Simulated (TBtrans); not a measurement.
# Conductance against thickness: layers of Ti in Al(111), on the host's sites

Runs of layers of Ti in Al(111), on the host's sites, by PBE in SIESTA and TBtrans, DZP basis; each point is a run of its own. Both spins are treated alike.

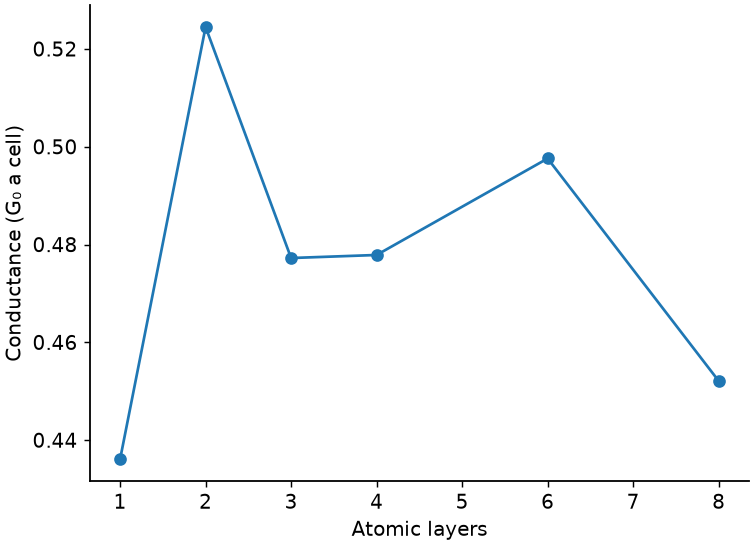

With one layer the conductance is 0.436 G₀ a cell, with eight it is 0.452. It rises and falls from point to point rather than steadily; interference in the film and the limited mesh of k-points can both do that. In the plane the film is squeezed or stretched to the host's lattice.

```
Atomic layers  Conductance (G₀ a cell)
            1                    0.436
            2                    0.524
            3                    0.477
            4                    0.478
            6                    0.498
            8                    0.452
```

Unless a measurement is named, the values are calculated.

Measured cost of this study's runs, whether or not they are used above (TBtrans, transmission, PBE, k-mesh 10×10×2, basis DZP, transverse mesh 18×18), all on 4 MPI ranks of Arm Neoverse V1, shared host:

| formula | atoms | wall time |
| --- | --- | --- |
| TiAl14 | 15 | 29 s |
| Ti2Al13 | 15 | 30 s |
| TiAl4 | 15 | 28 s |
| Ti2Al7 | 18 | 33 s |
| TiAl2 | 18 | 33 s |
| Ti8Al13 | 21 | 37 s |

Each time is that of one step. Some steps read the files of earlier runs, which need not all be listed here.
